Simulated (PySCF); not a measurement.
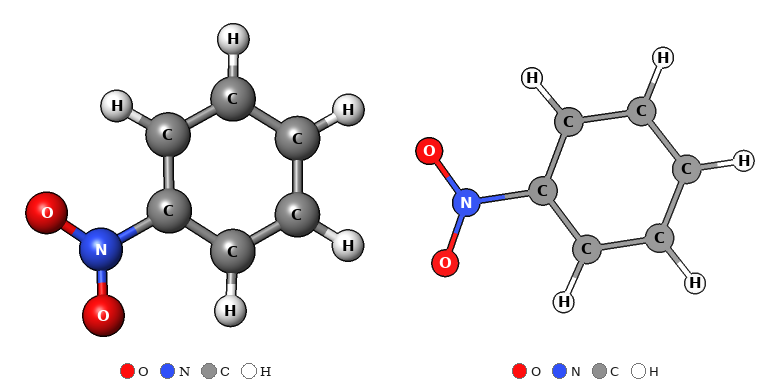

The same structure drawn twice, from different directions.

Description:

The molecule is C₆H₅NO₂. SMILES: `O=[N+]([O-])c1ccccc1`. Independent rings (smallest set): 1 of 6 members, 1 of them aromatic. All atoms lie on one plane. Coordination: 1 N trigonal planar; 6 C trigonal planar.

The parts below concern this one geometry. Atoms keep their numbers from picture to picture. The geometry was computed by an optimisation with PBE0-D3(BJ)/def2-SVP. No frequency run is at hand to confirm it as a minimum.

Geometry

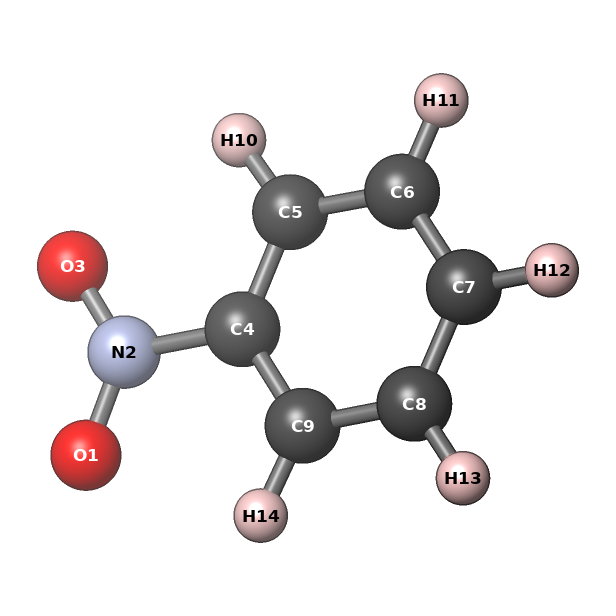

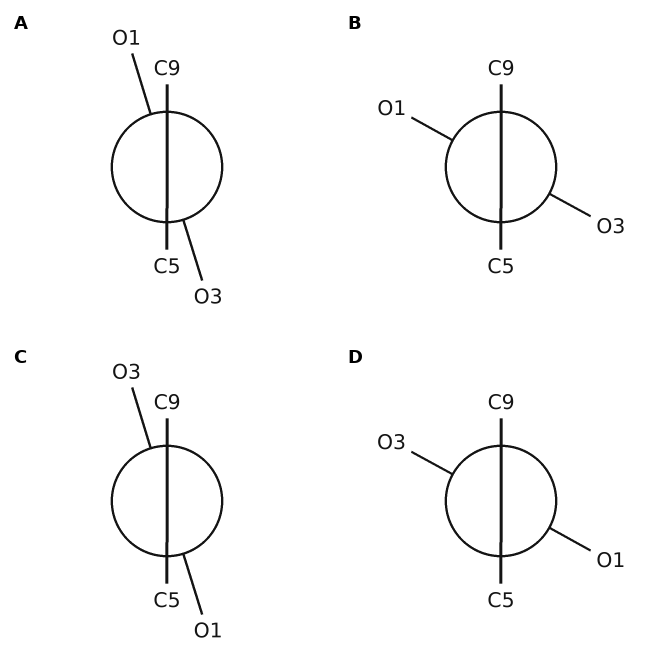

Atoms fade into the background with distance from the viewer. Bonds that would overlap in a projection are set slightly apart. No frequency run is at hand to confirm it as a minimum.

**Which Newman projection shows the view along C4–N2, with C4 in front?**

A. The torsion angle C5–C4–N2–O1 is 179°, antiperiplanar (anti).

NMR shielding

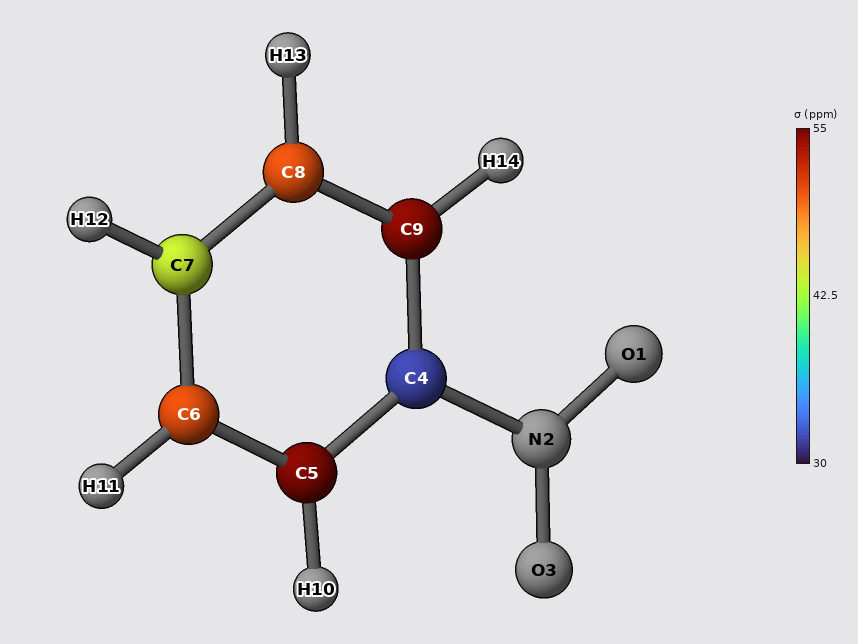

Atoms are coloured by their isotropic NMR shieldings (C only, the others grey). No frequency run is at hand to confirm it as a minimum. Method: GIAO PBE0/pcSseg-1 NMR shielding, non-relativistic, gas phase (PySCF 2.14.0).

Give the isotropic NMR shieldings of the C atoms atom by atom.

| atom | σ (ppm) |
| --- | --- |
| C4 | 32.0 |
| C5 | 54.4 |
| C6 | 50.2 |
| C7 | 43.9 |
| C8 | 50.2 |
| C9 | 54.3 |

Charges

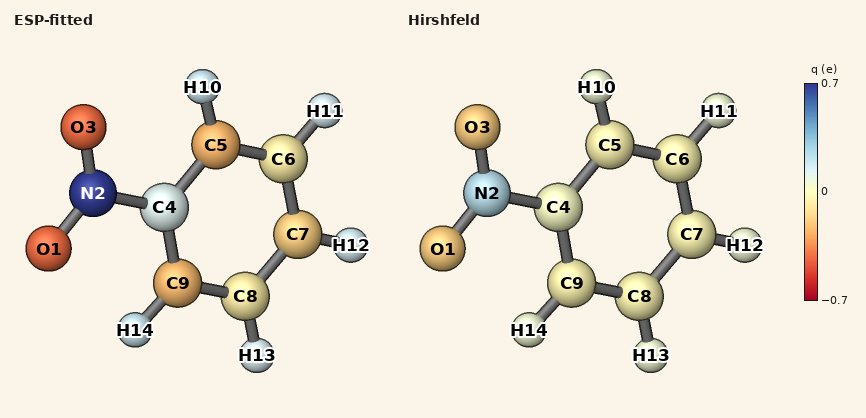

Atomic charges of one calculation by 2 schemes, on one colour scale. No frequency run is at hand to confirm it as a minimum. Method: PBE0/pcSseg-1 (PySCF 2.14.0).

**Which scheme gives the most polar picture (largest mean size of the charges)?**

The ESP-fitted charges are the largest in size here.

**On which atom do the schemes disagree most?**

On N2 (from 0.24 to 0.68 e).

List the charges (e), one line for each set of equivalent atoms.

```tsv
atom	ESP-fitted	Hirshfeld
O1, O3	−0.41	−0.18
N2	0.68	0.24
C4	0.12	0.02
C5, C9	−0.24	−0.04
C6, C8	−0.07	−0.04
C7	−0.18	−0.03
H10, H14	0.18	0.06
H11, H13	0.14	0.06
H12	0.16	0.06
```

Quadrupole coupling

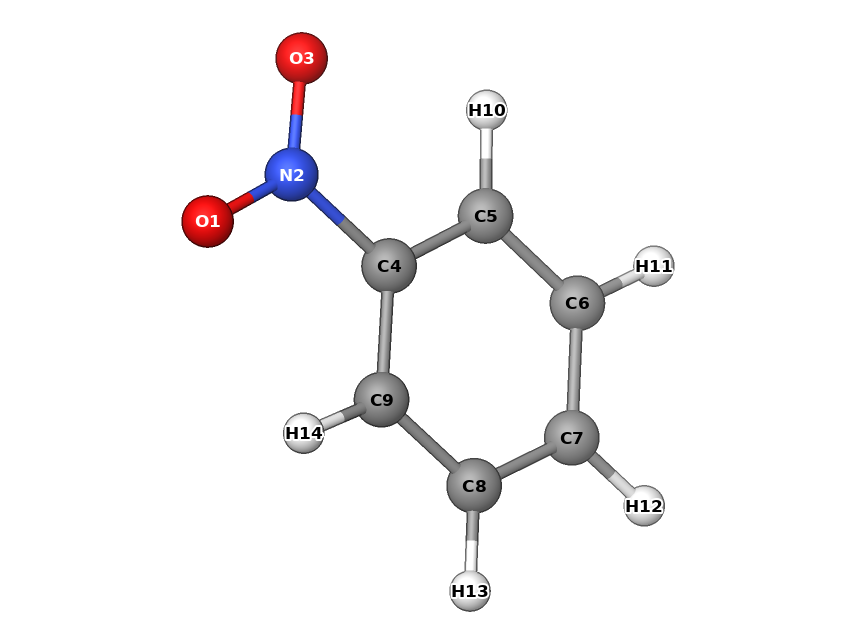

No frequency run is at hand to confirm it as a minimum. Electric field gradients from the ground-state density, PBE0/pcSseg-1 (PySCF 2.14.0), non-relativistic apart from any core potentials.

Give the largest field-gradient component, the quadrupole coupling constant and the asymmetry for 17O at O1 (Q = −25.6 mb), 14N at N2 (Q = 20.44 mb).

```
atom  V_zz (a.u.)  e²qQ/h (MHz)     η
  O1       −2.325         13.99  0.56
  N2       −0.248         −1.19  0.69
```

Wall times with 14 atoms in the input: PBE0/pcSseg-1 NMR shielding, 21 s; PBE0-D3(BJ)/def2-SVP geometry optimisation, 2.8 min. They ran on one thread of Arm Neoverse V1. Each time covers all that its run computed. The hosts were shared with other jobs, which can slow a run.
